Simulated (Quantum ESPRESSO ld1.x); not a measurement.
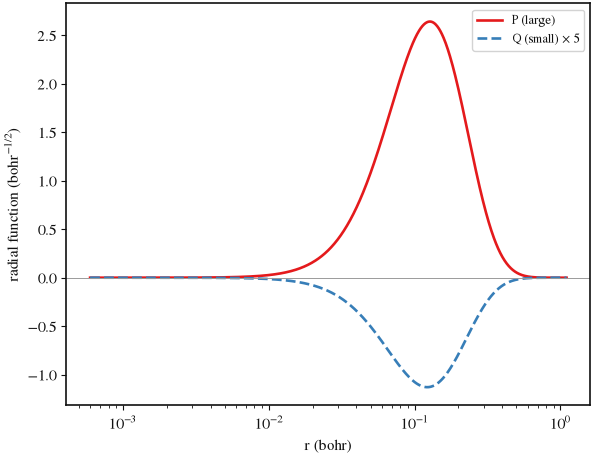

The Po⁵⁰⁺ ion in the configuration [Ar] 3d10 4s2 4p4 (open shells shared over both j by 2j + 1). Level of theory: Dirac Kohn-Sham, BLYP, spin-unpolarised, spherical densities, point nucleus. Computed with Quantum ESPRESSO ld1.x 7.5.

The plot shows the large and small radial components of one occupied spinor.

**Which spinor (n, l, j) is it?**

It is 3d5/2. The spinor has κ = −3: the large component has l = 2 and 0 radial nodes, the small one has l = 3. The small component carries 0.71 % of the norm; ⟨r⟩ = 0.153 bohr and the eigenvalue is −5183 eV. The nodes of P give n − l − 1 and its extent picks the shell; Q has as many nodes as P for κ < 0 and one more for κ > 0.

Time and hardware: the calculation behind this took 1.1 s of wall time on one thread (processor not recorded).
